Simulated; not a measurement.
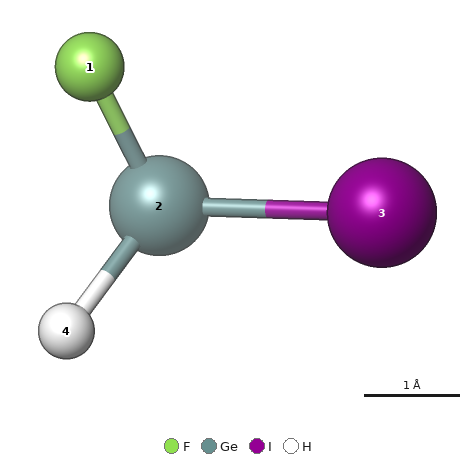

Fig. 1: The structure as given in the input (ball-and-stick view, seen on its broad side; atoms are numbered from 1 in the order of the input). Sticks mark near contacts.

Single-point calculation of GeHIF

- system: GeHIF, multiplicity 2, SMILES [F][GeH][I]
- method: BLYP/def2-SVPD, UKS, core potentials def2-SVPD

A bond length was changed on purpose from its optimised value.

### Log
```
Functional definition: BLYP
  name "BLYP"
  parameter beta = 0.0042
  parameter a = 0.04918
  parameter b = 0.132
  parameter c = 0.2533
  parameter d = 0.349
  exchange = b88_x(beta = beta)
  correlation = lyp_c(a = a, b = b, c = c, d = d)
2118 factors; integrals over basis functions are off by at most 4.5e-9 eV
mean field evaluation 1: about -67340.9083 eV, gradient 3.1e1 eV
mean field evaluation 2: about -67291.9596 eV, gradient 1.2e2 eV
mean field evaluation 4: about -67343.6138 eV, gradient 8.5e0 eV
mean field evaluation 8: about -67343.9259 eV, gradient 2.4e-1 eV
mean field evaluation 16: about -67343.9262 eV, gradient 7.2e-5 eV
mean field -67343.92622428 eV, -2474.8436413895 hartree, gradient 8.0e-8 eV, S^2 0.753903; 1 other end points of the search recorded, 0 dependent functions left out
reference -67343.92627164 eV, -2474.8436431300 hartree; 34, 33 occupied and 70, 71 virtual orbitals, 2118 factors
Total energy: -67343.92627164 eV, -2474.8436431300 hartree
```

This output came from the following input.

### Input file
```yaml
crystal:
  periodic: [false, false, false]
  atoms:
    - {symbol: F, position_ang: [-1.408182, -0.295300, 0.999536]}
    - {symbol: Ge, position_ang: [0.061318, 0.447800, 0.432836]}
    - {symbol: I, position_ang: [1.845818, -1.317500, 0.469936]}
    - {symbol: H, position_ang: [-0.301400, 0.920000, -1.260000]}
basis:
  gaussian:
    orbitals: def2-SVPD
total_charge: 0
magnetization:
  spin_polarized: true
  initial_magnetization: 1
hamiltonian:
  xc: {name: BLYP}
accuracy: high
output: {orbitals: {seedname: orbitals}}
```

Command:
```bash
dft run in.yaml --threads 1 --pin off --max-ram 2610MiB --events-out events.jsonl --progress --plain --runs-dir runs
```

### Summary

| quantity | value |
| --- | --- |
| outcome | converged |
| total energy | −2474.843643 hartree |
| basis functions | 104 |
| ⟨S²⟩ | 0.754 |
| SCF solution under orbital rotations | stable |
| HOMO (either spin) | −5.85 eV |
| LUMO (either spin) | −4.98 eV |
| hardware | 1 thread of Arm Neoverse V2, 24 GiB of memory available, shared host |
| wall time | 17 s |
| peak memory | 0.34 GiB |
